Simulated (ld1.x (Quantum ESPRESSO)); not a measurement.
# A PAW potential for caesium, from input to tests

Task: generate the file, and judge it by its errors in other configurations, its logarithmic derivatives, its ghosts and its cutoff.

The numbers are computed with ld1.x (Quantum ESPRESSO) 7.5 (PBEsol, scalar-relativistic, spin-unpolarised reference atom).

6 further runs of the same task are left out: 6 set aside as unsound or not needed.

## (1) The atom and the settings

The settings as typed:

```
element                 : caesium (Cs, Z = 55)
type                    : PAW
frozen core             : [Kr] 4d10
valence charge          : 9
reference configuration : 5s2 5p6 5d0 6s0 6p1
partial waves           : 5s (bound): rcut 2.35, rcutus 2.70 bohr; 6s (bound, empty): rcut 2.35, rcutus 2.70 bohr; 5p (bound): rcut 2.75, rcutus 2.85 bohr; 6p (bound): rcut 2.75, rcutus 2.85 bohr; 5d (bound, empty): rcut 3.40, rcutus 4.60 bohr; 5d channel at 0.25 Ry: rcut 3.40, rcutus 4.60 bohr; 4f channel at 0.2 Ry: rcut 3.05, rcutus 3.35 bohr; 4f channel at 2.1 Ry: rcut 3.05, rcutus 3.35 bohr
local potential         : all-electron potential smoothed inside 2.25 bohr (lloc = -1)
core correction         : not asked for
augmentation charge     : BESSEL, radius 2.40 bohr
```

## (2) Generation

Cs.in reads:

```
 &input
   title='Cs', zed=55., rel=1, dft='PBESOL', iswitch=3,
   config='[Xe] 4f-2 5d0 6s0 6p1',
   nld=4, rlderiv=5.00, eminld=-4.0, emaxld=5.0, deld=0.02
 /
 &inputp
   pseudotype=3, lpaw=.true., tm=.true., lloc=-1, rcloc=2.25,
   nlcc=.false.,
   which_augfun='BESSEL', rmatch_augfun=2.40,
   file_pseudopw='Cs.UPF', file_wfcaegen='ae.wfc', file_wfcncgen='nc.wfc', file_beta='beta', file_chi='chi', file_wfcusgen='us.wfc'
 /
8
5S  1  0   2.00   0.00  2.35  2.70  0.0
6S  2  0   0.00   0.00  2.35  2.70  0.0
5P  2  1   6.00   0.00  2.75  2.85  0.0
6P  3  1   1.00   0.00  2.75  2.85  0.0
5D  3  2   0.00   0.00  3.40  4.60  0.0
5D  3  2   0.00   0.25  3.40  4.60  0.0
4F  4  3  -2.00   0.20  3.05  3.35  0.0
4F  4  3  -2.00   2.10  3.05  3.35  0.0
 &test
   configts(1)='5s2 5p6 5d0 6s0 6p1'
 /
```

The run is started by

```sh
ld1.x < Cs.in > Cs.out
```

What the program wrote to Cs.out (without the banner and most projector matrices):

```text
     Program LD1 v.7.5
     --------------------------- All-electron run ----------------------------

     Cs
     scalar relativistic calculation

     atomic number is 55.00
     dft =PBESOL   lsd =0 sic =0 latt =0  beta=0.20 tr2=1.0E-14
     Exchange-correlation= PBESOL
                           (   1   4  10   8   0   0   0)
     mesh =1251 r(mesh) = 101.25750 a.u. xmin = -7.00 dx = 0.01250
     1 Ry =  13.60569312 eV, c = 137.03599908

     n l     nl                  e(Ry)          e(Ha)          e(eV)
     1 0     1S 1( 2.00)     -2630.0976     -1315.0488    -35784.3014
     2 0     2S 1( 2.00)      -412.6606      -206.3303     -5614.5333
     2 1     2P 1( 6.00)      -370.2374      -185.1187     -5037.3367
     3 0     3S 1( 2.00)       -85.8499       -42.9249     -1168.0471
     3 1     3P 1( 6.00)       -72.2000       -36.1000      -982.3317
     4 0     4S 1( 2.00)       -16.2661        -8.1330      -221.3114
     4 1     4P 1( 6.00)       -11.9008        -5.9504      -161.9189
     3 2     3D 1(10.00)       -52.1535       -26.0767      -709.5844
     5 0     5S 1( 2.00)        -2.0636        -1.0318       -28.0767
     5 1     5P 1( 6.00)        -1.0878        -0.5439       -14.7997
     4 2     4D 1(10.00)        -5.5488        -2.7744       -75.4951
     5 2     5D 1( 0.00)        -0.0793        -0.0396        -1.0787
     6 0     6S 1( 0.00)        -0.1945        -0.0973        -2.6469
     6 1     6P 1( 1.00)        -0.0940        -0.0470        -1.2787

     final scf error:  7.6E-15 reached in  29 iterations

     Etot =  -15567.514152 Ry,   -7783.757076 Ha, -211806.820238 eV

     Ekin =   16401.420795 Ry,    8200.710398 Ha,  223152.698119 eV
     Encl =  -37674.315755 Ry,  -18837.157878 Ha, -512585.178782 eV
     Eh   =    6083.008617 Ry,    3041.504308 Ha,   82763.548501 eV
     Exc  =    -377.627808 Ry,    -188.813904 Ha,   -5137.888076 eV

     normalization and overlap integrals

     s(1S/1S) =  1.000000  <r> =   0.0261  <r2> =    0.0009  r(max) =   0.0169
     s(2S/2S) =  1.000000  <r> =   0.1122  <r2> =    0.0148  r(max) =   0.0947
     s(2P/2P) =  1.000000  <r> =   0.0982  <r2> =    0.0118  r(max) =   0.0765
     s(3S/3S) =  1.000000  <r> =   0.2992  <r2> =    0.1023  r(max) =   0.2739
     s(3P/3P) =  1.000000  <r> =   0.2971  <r2> =    0.1024  r(max) =   0.2672
     s(4S/4S) =  1.000000  <r> =   0.6949  <r2> =    0.5451  r(max) =   0.6409
     s(4P/4P) =  1.000000  <r> =   0.7397  <r2> =    0.6226  r(max) =   0.6738
     s(3D/3D) =  1.000000  <r> =   0.2736  <r2> =    0.0885  r(max) =   0.2215
     s(5S/5S) =  1.000000  <r> =   1.7380  <r2> =    3.4048  r(max) =   1.5375
     s(5P/5P) =  1.000000  <r> =   2.0740  <r2> =    4.9026  r(max) =   1.7863
     s(4D/4D) =  1.000000  <r> =   0.8370  <r2> =    0.8161  r(max) =   0.7172
     s(5D/5D) =  1.000000  <r> =   5.2961  <r2> =   35.9829  r(max) =   2.9822
     s(6S/6S) =  1.000000  <r> =   5.6543  <r2> =   36.5600  r(max) =   4.6189
     s(6P/6P) =  1.000000  <r> =   7.8309  <r2> =   69.0468  r(max) =   6.8907

     ------------------------ End of All-electron run ------------------------

     --------------------- Generating PAW atomic setup --------------------

      Generating local potential from pseudized AE potential:
      Matching radius rcloc =   2.2500

      Local pseudo, rcloc= 2.265 Estimated cut-off energy=     4.82 Ry

      Computing core charge for PAW:

       r > 1.26 : true rho core
       r < 1.26 : rho core = a sin(br)/r    a=  10.67  b=   2.16

      Integrated core pseudo-charge :   7.91
      Wfc-us  5S rcutus= 2.698  Estimated cut-off energy=     7.48 Ry
      Wfc-us  6S rcutus= 2.698  Estimated cut-off energy=    14.96 Ry
      Wfc-us  5P rcutus= 2.837  Estimated cut-off energy=    10.31 Ry
      Wfc-us  6P rcutus= 2.837  Estimated cut-off energy=    17.47 Ry
      Wfc-us  5D rcutus= 4.562  Estimated cut-off energy=     5.43 Ry
      Wfc-us  5D rcutus= 4.562  Estimated cut-off energy=     8.61 Ry
      Wfc-us  4F rcutus= 3.379  Estimated cut-off energy=    12.75 Ry
      Wfc-us  4F rcutus= 3.379  Estimated cut-off energy=    14.54 Ry

     Required augmentation: BESSEL   radius:    2.400000
     Suggested rho cutoff for augmentation:  26.59 Ry

     Estimated PAW energy = -409.287580 Ryd

     The PAW screened D coefficients
     4.56877     1.82287     0.00000     0.00000     0.00000     0.00000
     0.00000     0.00000
     1.82287     0.68582     0.00000     0.00000     0.00000     0.00000
     0.00000     0.00000
     0.00000     0.00000     0.83634     0.24915     0.00000     0.00000
     0.00000     0.00000
     0.00000     0.00000     0.24915     0.06177     0.00000     0.00000
     0.00000     0.00000
     0.00000     0.00000     0.00000     0.00000    -0.00588     0.02517
     0.00000     0.00000
     0.00000     0.00000     0.00000     0.00000     0.02517     0.03928
     0.00000     0.00000
     0.00000     0.00000     0.00000     0.00000     0.00000     0.00000
    -0.02428     0.06089
     0.00000     0.00000     0.00000     0.00000     0.00000     0.00000
     0.06089     0.23962

     The PAW descreened D coefficients (US)
     1.79672     0.51692     0.00000     0.00000     0.00000     0.00000
     0.00000     0.00000
     0.51692     0.11273     0.00000     0.00000     0.00000     0.00000
     0.00000     0.00000
     0.00000     0.00000     0.63066     0.05400     0.00000     0.00000
     0.00000     0.00000
     0.00000     0.00000     0.05400    -0.01481     0.00000     0.00000
     0.00000     0.00000
     0.00000     0.00000     0.00000     0.00000     0.72438     0.57735
     0.00000     0.00000
     0.00000     0.00000     0.00000     0.00000     0.57735     0.42877
     0.00000     0.00000
     0.00000     0.00000     0.00000     0.00000     0.00000     0.00000
     0.45751     0.62413
     0.00000     0.00000     0.00000     0.00000     0.00000     0.00000
     0.62413     0.66848

     ------------------- End of pseudopotential generation -------------------

     [... the all-electron block is printed once more ...]


     Computing logarithmic derivative in   5.01000
     Message from routine run_pseudo:
     Warning: convergence not achieved
     Computing logarithmic derivative in   5.01000
     Computing the partial wave expansion
     R is outside the sphere for l=    0 j= 0.00
     R is outside the sphere for l=    0 j= 0.00
     R is outside the sphere for l=    1 j= 0.00
     R is outside the sphere for l=    1 j= 0.00
     R is outside the sphere for l=    2 j= 0.00
     R is outside the sphere for l=    2 j= 0.00
     R is outside the sphere for l=    3 j= 0.00
     R is outside the sphere for l=    3 j= 0.00

     ---------------------- Testing the pseudopotential ----------------------

     Cs
     scalar relativistic calculation

     atomic number is 55.00   valence charge is  9.00
     dft = SLA  PW   PSX  PSC   lsd =0 sic =0 latt =0  beta=0.20 tr2=1.0E-14
     mesh =1251 r(mesh) = 101.25750 xmin = -7.00 dx = 0.01250

     n l     nl             e AE (Ry)        e PS (Ry)    De AE-PS (Ry)
     1 0     5S   1( 2.00)       -2.06360       -2.06360       -0.00000
     2 1     5P   1( 6.00)       -1.08776       -1.08776       -0.00000
     3 2     5D   1( 0.00)       -0.07929       -0.07928       -0.00000
     2 0     6S   1( 0.00)       -0.19454       -0.19454       -0.00000
     3 1     6P   1( 1.00)       -0.09398       -0.09398       -0.00000

     eps = 1.6E-11  iter =201

     Etot =  -15567.514152 Ry,   -7783.757076 Ha, -211806.820238 eV
     Etotps =  -409.287580 Ry,    -204.643790 Ha,   -5568.641215 eV

     Ekin =      73.609291 Ry,      36.804646 Ha,    1001.505430 eV
     Encl =    -136.748221 Ry,     -68.374110 Ha,   -1860.554324 eV
     Ehrt =      31.479167 Ry,      15.739584 Ha,     428.295887 eV
     Ecxc =    -377.627818 Ry,    -188.813909 Ha,   -5137.888208 eV

     ---------------------- End of pseudopotential test ----------------------
```

Wall time 19 s (1 thread, shared host). This counts the later configuration tests of the new file too.

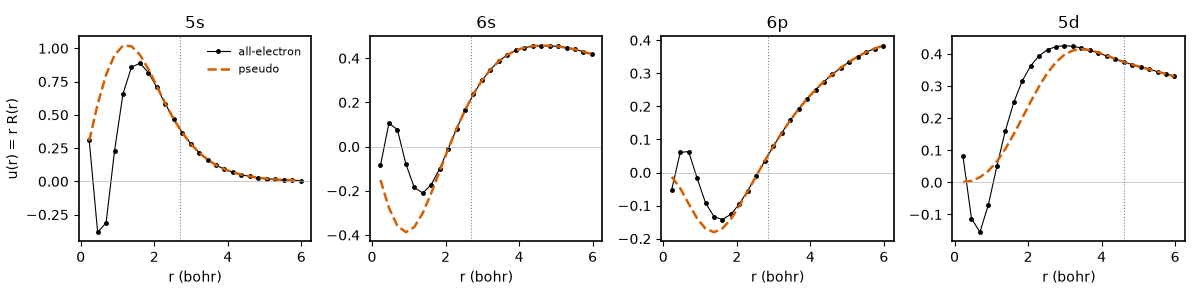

All-electron and pseudo partial waves (5s, 6s, 6p, 5d), with the matching radii dotted. The curves join 26 sampled radii, too few to resolve the innermost nodes.

(Part 1 of 2 ends here.)
